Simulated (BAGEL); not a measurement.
# One shape, several levels: triplet CBr3F

Wanted: a comparison of 3 runs (UHF/STO-3G, ROHF/cc-pVDZ, ROHF/6-31G*) of triplet CBr3F. 

Program for the calculation: BAGEL 1.2.2.

## Step 1: The structure to begin with

The species is CBr3F (5 atoms), meant as a triplet with charge 0. SMILES of the parent species: `FC(Br)(Br)Br`. The shape is that of a PBE0-D4/def2-TZVP optimisation. That shape belongs to the parent species and isn't relaxed for this state.

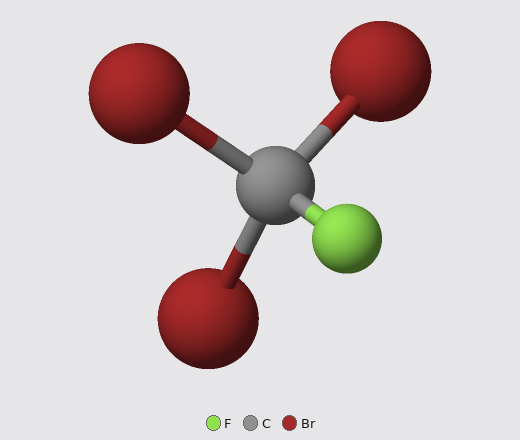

Viewed from a chosen angle; fluorine green, carbon grey, bromine red.

## Step 2: A single-point energy at UHF/STO-3G (density fitting with cc-pvqz-jkfit) (run 1)

The input, input.json:

```json
{ "bagel" : [

{
  "title" : "molecule",
  "basis" : "sto-3g",
  "df_basis" : "cc-pvqz-jkfit",
  "angstrom" : "true",
  "geometry" : [
    { "atom" : "F", "xyz" : [    1.197260,   -0.778210,    0.079790 ] },
    { "atom" : "C", "xyz" : [    0.083530,   -0.054410,    0.005480 ] },
    { "atom" : "Br", "xyz" : [   -0.973230,   -0.396430,    1.586760 ] },
    { "atom" : "Br", "xyz" : [   -0.882570,   -0.582910,   -1.582330 ] },
    { "atom" : "Br", "xyz" : [    0.575000,    1.811970,   -0.089700 ] }
  ]
},
{
  "title" : "uhf",
  "nopen" : 2
},
{
  "title" : "print",
  "file" : "orbitals.molden",
  "orbitals" : "true"
}

]}
```

The run is started by

```sh
$ BAGEL_NUM_THREADS=1 BAGEL input.json > input.out
```

The program printed:

```text
* using 1 threads per process

  ===============================================================
  ===============================================================

  *** Geometry ***

  { "atom" : "F", "xyz" : [      2.262494,     -1.470604,      0.150781 ] },
  { "atom" : "C", "xyz" : [      0.157849,     -0.102820,      0.010356 ] },
  { "atom" : "Br", "xyz" : [     -1.839138,     -0.749144,      2.998542 ] },
  { "atom" : "Br", "xyz" : [     -1.667816,     -1.101540,     -2.990170 ] },
  { "atom" : "Br", "xyz" : [      1.086593,      3.424127,     -0.169508 ] },

  Number of auxiliary basis functions:      866

  Since a DF basis is specified, we compute 2- and 3-index integrals:
    o Being stored without compression. Storage requirement is 0.028 GB

  Number of basis functions:       64
  Number of electrons      :      120

    * METHOD: MOLECULE                             0.87

  *** Open-shell HF ***

  === Nuclear Repulsion ===
   993.6752539894

      * DIIS with orbital gradients will be used.

  === UHF iteration (sto-3g) ===
      0      -7769.01887626          0.01912105           0.61
      1      -7769.12791580          0.00842154           0.58
      2      -7769.14748498          0.00333951           0.68
      3      -7769.15134582          0.00042797           0.64
      4      -7769.15205221          0.00007213           0.66
      5      -7769.15210045          0.00002865           0.59
      6      -7769.15211094          0.00003169           0.60
      7      -7769.15210416          0.00002244           0.60
      8      -7769.15210291          0.00000678           0.58
      9      -7769.15210425          0.00000279           0.60
     10      -7769.15210449          0.00000095           0.60
     11      -7769.15210449          0.00000081           0.60
     12      -7769.15210450          0.00000094           0.60
     13      -7769.15210449          0.00000048           0.59
     14      -7769.15210449          0.00000032           0.60
     15      -7769.15210449          0.00000031           0.58
[... 29 lines of this table left out ...]
     45      -7769.15210449          0.00000002           0.60
     46      -7769.15210449          0.00000002           0.60
     47      -7769.15210449          0.00000002           0.60
     48      -7769.15210449          0.00000002           0.60
     49      -7769.15210449          0.00000002           0.60
     50      -7769.15210449          0.00000002           0.61
     51      -7769.15210449          0.00000001           0.59
     52      -7769.15210449          0.00000001           0.60
    * SCF iteration converged.

    * S^2 (UHF) is 2.0135

    * Permanent dipole moment:
           (   -0.191030,     0.124374,    -0.012432) a.u.

    * METHOD: UHF                                 32.31

    * METHOD: PRINT                                0.01

  ===============================================================
```

Run time: 34 s. Hardware: 1 thread of Arm Neoverse V1, shared host; peak memory 0.21 GiB.

## Step 3: The energy at ROHF/cc-pVDZ (density fitting with cc-pvqz-jkfit) (run 2)

The input, job.json:

```json
{ "bagel" : [

{
  "title" : "molecule",
  "basis" : "cc-pvdz.json",
  "df_basis" : "cc-pvqz-jkfit",
  "angstrom" : true,
  "geometry" : [
    { "atom" : "F", "xyz" : [       1.197260,      -0.778210,       0.079790 ] },
    { "atom" : "C", "xyz" : [       0.083530,      -0.054410,       0.005480 ] },
    { "atom" : "Br", "xyz" : [      -0.973230,      -0.396430,       1.586760 ] },
    { "atom" : "Br", "xyz" : [      -0.882570,      -0.582910,      -1.582330 ] },
    { "atom" : "Br", "xyz" : [       0.575000,       1.811970,      -0.089700 ] }
  ]
},

{ "title" : "rohf", "nopen" : 2 },

{ "title" : "print", "file" : "orbitals.molden", "orbitals" : true }

]}
```

The basis set cc-pVDZ is read from a file made from the Basis Set Exchange's data (not shown).

The run is started by

```sh
$ BAGEL_NUM_THREADS=1 BAGEL job.json > job.out
```

The program printed:

```text
* using 1 threads per process

  ===============================================================
  ===============================================================

  *** Geometry ***

  { "atom" : "F", "xyz" : [      2.262494,     -1.470604,      0.150781 ] },
  { "atom" : "C", "xyz" : [      0.157849,     -0.102820,      0.010356 ] },
  { "atom" : "Br", "xyz" : [     -1.839138,     -0.749144,      2.998542 ] },
  { "atom" : "Br", "xyz" : [     -1.667816,     -1.101540,     -2.990170 ] },
  { "atom" : "Br", "xyz" : [      1.086593,      3.424127,     -0.169508 ] },

  Number of auxiliary basis functions:      866

  Since a DF basis is specified, we compute 2- and 3-index integrals:
    o Being stored without compression. Storage requirement is 0.082 GB

  Number of basis functions:      109
  Number of electrons      :      120

    * METHOD: MOLECULE                             1.09

  *** Open-shell HF ***

  === Nuclear Repulsion ===
   993.6752539894

      * DIIS with orbital gradients will be used.

  === ROHF iteration (cc-pvdz.json) ===
      0      -7854.08443473          0.01785936           1.24
      1      -7854.14454918          0.01484141           1.25
      2      -7854.17253741          0.01114755           1.26
      3      -7854.20770886          0.00079581           1.27
      4      -7854.20837181          0.00042400           1.28
      5      -7854.20869530          0.00015148           1.29
      6      -7854.20878721          0.00005899           1.27
      7      -7854.20881914          0.00002165           1.26
      8      -7854.20883168          0.00001746           1.27
      9      -7854.20883708          0.00001956           1.27
     10      -7854.20883670          0.00001817           1.27
     11      -7854.20883259          0.00000885           1.27
     12      -7854.20883247          0.00000371           1.31
     13      -7854.20883282          0.00000173           1.26
     14      -7854.20883320          0.00000094           1.26
     15      -7854.20883317          0.00000072           1.25
     16      -7854.20883310          0.00000068           1.25
     17      -7854.20883307          0.00000075           1.25
     18      -7854.20883305          0.00000054           1.25
     19      -7854.20883307          0.00000025           1.24
     20      -7854.20883307          0.00000013           1.24
     21      -7854.20883305          0.00000011           1.25
     22      -7854.20883304          0.00000009           1.24
     23      -7854.20883304          0.00000009           1.24
     24      -7854.20883304          0.00000009           1.24
     25      -7854.20883304          0.00000009           1.24
     26      -7854.20883304          0.00000009           1.24
     27      -7854.20883304          0.00000009           1.23
     28      -7854.20883304          0.00000009           1.23
     29      -7854.20883304          0.00000008           1.22
     30      -7854.20883304          0.00000007           1.23
     31      -7854.20883304          0.00000006           1.23
     32      -7854.20883304          0.00000005           1.23
     33      -7854.20883304          0.00000005           1.22
     34      -7854.20883304          0.00000005           1.22
     35      -7854.20883304          0.00000004           1.22
     36      -7854.20883304          0.00000003           1.22
     37      -7854.20883304          0.00000002           1.23
     38      -7854.20883304          0.00000002           1.23
     39      -7854.20883304          0.00000002           1.21
     40      -7854.20883304          0.00000002           1.23
     41      -7854.20883304          0.00000001           1.25
     42      -7854.20883304          0.00000001           1.24
    * SCF iteration converged.

    * S^2 (ROHF) is 2.0000

    * Permanent dipole moment:
           (    0.139856,    -0.090877,     0.009604) a.u.

    * METHOD: ROHF                                54.35

    * METHOD: PRINT                                0.03

  ===============================================================
```

Wall time 56 s (1 thread of Arm Neoverse V1, shared host); peak memory 0.35 GiB.

## Step 4: A single-point energy at ROHF/6-31G(d) (density fitting with cc-pvqz-jkfit, spherical functions) (run 3)

The input, hf.json:

```json
{ "bagel": [

{
  "title": "molecule",
  "basis": "6-31gs.json",
  "df_basis": "cc-pvqz-jkfit",
  "angstrom": true,
  "geometry": [
    { "atom": "F", "xyz": [       1.197260,      -0.778210,       0.079790 ] },
    { "atom": "C", "xyz": [       0.083530,      -0.054410,       0.005480 ] },
    { "atom": "Br", "xyz": [      -0.973230,      -0.396430,       1.586760 ] },
    { "atom": "Br", "xyz": [      -0.882570,      -0.582910,      -1.582330 ] },
    { "atom": "Br", "xyz": [       0.575000,       1.811970,      -0.089700 ] }
  ]
},

{
  "title": "rohf",
  "nopen": 2
},

{
  "title": "print",
  "file": "orbitals.molden",
  "orbitals": true
}

]}
```

The basis set 6-31G* is read from a file made from the Basis Set Exchange's data (not shown).

The run is started by

```sh
$ BAGEL_NUM_THREADS=1 BAGEL hf.json > hf.out
```

The program printed:

```text
* using 1 threads per process

  ===============================================================
  ===============================================================

  *** Geometry ***

  { "atom" : "F", "xyz" : [      2.262494,     -1.470604,      0.150781 ] },
  { "atom" : "C", "xyz" : [      0.157849,     -0.102820,      0.010356 ] },
  { "atom" : "Br", "xyz" : [     -1.839138,     -0.749144,      2.998542 ] },
  { "atom" : "Br", "xyz" : [     -1.667816,     -1.101540,     -2.990170 ] },
  { "atom" : "Br", "xyz" : [      1.086593,      3.424127,     -0.169508 ] },

  Number of auxiliary basis functions:      866

  Since a DF basis is specified, we compute 2- and 3-index integrals:
    o Being stored without compression. Storage requirement is 0.107 GB

  Number of basis functions:      124
  Number of electrons      :      120

    * METHOD: MOLECULE                             1.25

  *** Open-shell HF ***

  === Nuclear Repulsion ===
   993.6752539894

      * DIIS with orbital gradients will be used.

  === ROHF iteration (6-31gs.json) ===
      0      -7853.22388561          0.01979513           1.39
      1      -7853.28445102          0.01539142           1.43
      2      -7853.31193350          0.01154595           1.43
      3      -7853.34752877          0.00072925           1.42
      4      -7853.34810672          0.00039657           1.41
      5      -7853.34836383          0.00012969           1.39
      6      -7853.34843125          0.00005714           1.40
      7      -7853.34845539          0.00002839           1.39
      8      -7853.34846110          0.00001430           1.40
      9      -7853.34846944          0.00001602           1.42
     10      -7853.34847022          0.00001610           1.43
     11      -7853.34847038          0.00001586           1.43
     12      -7853.34847088          0.00001618           1.43
     13      -7853.34846976          0.00001552           1.44
     14      -7853.34846915          0.00001592           1.45
     15      -7853.34847078          0.00001667           1.44
[... 29 lines of this table left out ...]
     45      -7853.34846615          0.00000002           1.47
     46      -7853.34846615          0.00000002           1.65
     47      -7853.34846615          0.00000002           1.63
     48      -7853.34846615          0.00000002           1.55
     49      -7853.34846615          0.00000002           1.54
     50      -7853.34846615          0.00000001           1.53
     51      -7853.34846615          0.00000001           1.52
     52      -7853.34846615          0.00000001           1.52
    * SCF iteration converged.

    * S^2 (ROHF) is 2.0000

    * Permanent dipole moment:
           (    0.100364,    -0.065272,     0.006921) a.u.

    * METHOD: ROHF                                78.20

    * METHOD: PRINT                                0.04

  ===============================================================
```

It took 80 s on 1 thread of Arm Neoverse V1, shared host; peak memory 0.41 GiB.

## Step 5: All runs side by side

| run | level | energy (Eh) | dipole moment (D) | ⟨S²⟩ | wall time |
| --- | --- | --- | --- | --- | --- |
| 1 | UHF/STO-3G (density fitting with cc-pvqz-jkfit) | -7769.152104 | 0.58 | 2.014 | 34 s |
| 2 | ROHF/cc-pVDZ (density fitting with cc-pvqz-jkfit) | -7854.208833 | 0.42 | 2.000 | 56 s |
| 3 | ROHF/6-31G* (density fitting with cc-pvqz-jkfit, spherical functions) | -7853.348466 | 0.30 | 2.000 | 80 s |

## Step 6: Summary of results

| quantity | value |
| --- | --- |
| run 3: total energy | -7853.34847 Eh |
| run 3: dipole moment | 0.30 D |
| run 3: ⟨S²⟩ | 2.000 |

The dipole moment (its size) runs from 0.30 D (ROHF/6-31G*) to 0.58 D (UHF/STO-3G). The two ends differ in method and basis. The two dipoles point in opposite directions. In run 1 the basis is minimal, so the values are rough. All runs together took 2.8 min, the longest 80 s.
